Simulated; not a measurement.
BrCl₂F: single-point calculation

System: BrCl₂F, SMILES FCl.ClBr.
Method: RPA (PBE)/6-31G*, RKS.

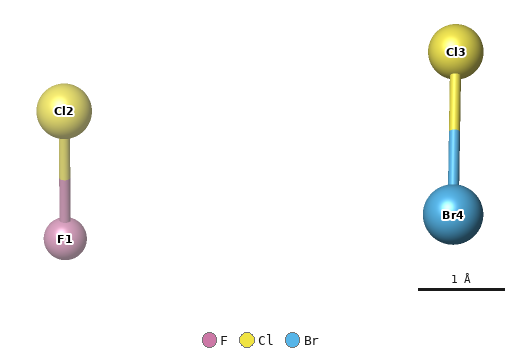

The structure (ball-and-stick view, seen at a tilt; atoms are numbered from 1 in the order of the input). Bond lengths as drawn: Br–Cl 2.14 Å and Cl–F 1.68 Å.

## Summary

```tsv
quantity	value
outcome	converged
total energy	−3591.381000 hartree
SCF energy	−3593.091127 hartree
correlation energy	−1.047103 hartree
basis functions	88
SCF solution under orbital rotations	stable
hardware	1 thread of Intel Xeon @ 2.70GHz, 189 GiB of memory available, shared host
wall time	2.7 s
peak memory	0.17 GiB
```

## Input
```yaml
crystal:
  periodic: [false, false, false]
  atoms:
    - {symbol: F, position_ang: [0.000000, 0.000000, -0.841120]}
    - {symbol: Cl, position_ang: [0.000000, 0.000000, 0.841120]}
    - {symbol: Cl, position_ang: [4.258480, 2.201040, 2.369900]}
    - {symbol: Br, position_ang: [5.477510, 0.920660, 1.170990]}
basis:
  gaussian:
    orbitals: "6-31G*"
hamiltonian:
  xc: {name: PBE}
correlation:
  method: rpa
  frozen_orbitals: {Br: 9, Cl: 5, F: 1}
```

Run as:
```bash
dft run input.yaml --threads 1 --pin off --max-ram 2610MiB --events-out events.jsonl --progress --plain --runs-dir runs
```

## What the program printed
```
Functional definition: PBE
  name "PBE"
  parameter kappa = 0.804
  parameter beta = 0.06672455060314922
  exchange = pbe_x(kappa = kappa, mu = beta*pi^2/3)
  correlation = pbe_c(beta = beta)
788 factors; integrals over basis functions are off by at most 5.7e-4 eV
mean field evaluation 1: about -97772.1691 eV, gradient 2.2e1 eV
mean field evaluation 2: about -97772.1658 eV, gradient 2.2e1 eV
mean field evaluation 4: about -97772.8684 eV, gradient 7.5e0 eV
mean field evaluation 8: about -97772.9904 eV, gradient 1.3e-1 eV
mean field evaluation 16: about -97772.9904 eV, gradient 9.7e-6 eV
mean field -97772.99044011 eV, -3593.0911257607 hartree, gradient 9.7e-6 eV, S^2 0.000000; 0 other end points of the search recorded, 0 dependent functions left out
20 core orbitals not correlated: weight in the atoms' cores, before any rotation towards them, 1.000 or more for the frozen orbitals, at most 0.000 for the correlated occupied ones
reference -97697.96241688 eV, -3590.3338967629 hartree; 19, 19 occupied and 49, 49 virtual orbitals, 788 factors
Total energy: -97726.45554000 eV, -3591.3809997241 hartree
```
